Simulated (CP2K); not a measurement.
# Acetone: bond lengths and angles

Acetone (C₃H₆O), its geometry optimised with PBE in CP2K. Hydrogen atoms carry no label.

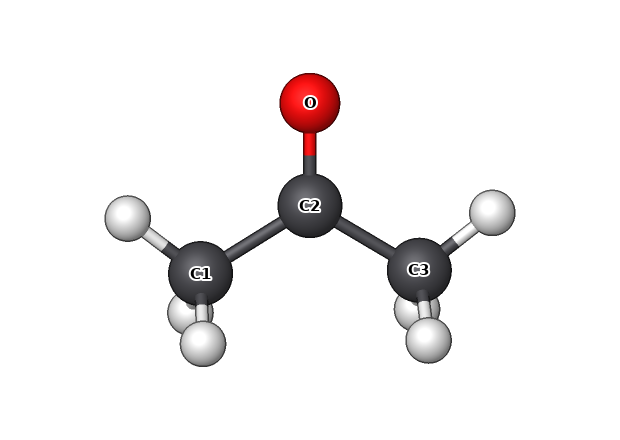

All atoms other than hydrogen lie in one plane, to within 0.01 Å. Among the bonds without hydrogen the shortest is a C–O bond with 1.227 Å, the longest a C–C bond with 1.517 Å.

```
 bond  length (Å)
C1–C2       1.517
C2–C3       1.517
 C2–O       1.227
```

| angle | degrees |
| --- | --- |
| C1–C2–C3 | 116.7 |
| C1–C2–O | 121.6 |
| C3–C2–O | 121.7 |

Run time: 3.4 min on 4 threads of Arm Neoverse V1, shared host (CP2K, relaxation, PBE, C3H6O, 10 atoms, basis TZV2P-MOLOPT).
